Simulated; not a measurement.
# The potential across Rh(311)

A slab of Rh(311) between vacuum on both sides (PBE, 24 × 14 k-points in the plane). The curve is the electrostatic potential energy of an electron, averaged over planes parallel to the surface; zero is the Fermi level.

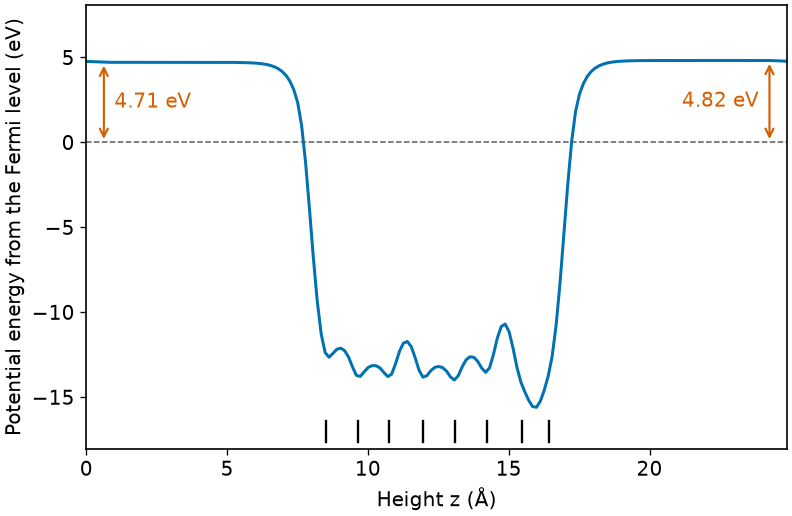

Away from the slab the potential is flat, and its height above the Fermi level is the work function: 4.82 eV on the upper face and 4.71 eV on the lower one. The difference of 0.11 eV is the step that the slab's dipole makes between its two sides. The ticks at the foot mark the eight atomic layers, 7.9 Å from the first to the last. Near the atoms the curve depends on how their cores are smoothed; only its flat parts count here.

Unless a measurement is named, the values are calculated.

Run time: 4 min on 4 threads of Arm Neoverse V1, shared host (SCF and DOS, PBE, Rh, 8 atoms, k-mesh 24×14×1, cutoff 420 eV).
